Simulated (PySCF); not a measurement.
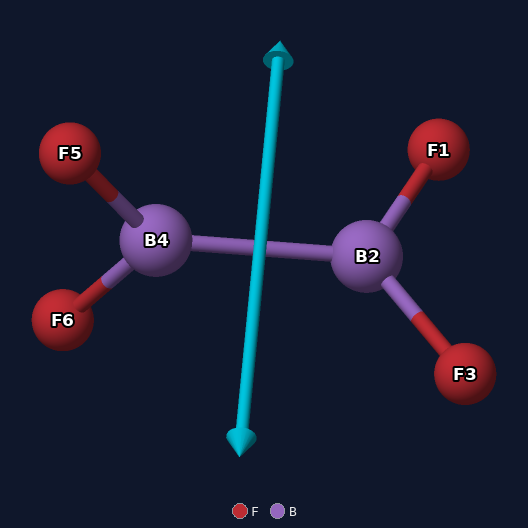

The double arrow shows the direction of the transition dipole to excited singlet state 2 (its length means nothing). Geometry: a frame of a GFN2-xTB molecular-dynamics simulation, not a minimum. Level of theory: TDDFT PBE0/def2-SVPD, vertical, gas phase, core orbitals frozen in the response (PySCF 2.14.0).

Question: Give its energy, strength and character.

Answer: 7.67 eV (162 nm), oscillator strength 0.045, mainly HOMO → LUMO+1 (weight 0.97); transition dipole 1.24 D.

Run time: the TDDFT PBE0/def2-SVPD run behind this (6 atoms in its input) took 25 s on one thread (processor not recorded).
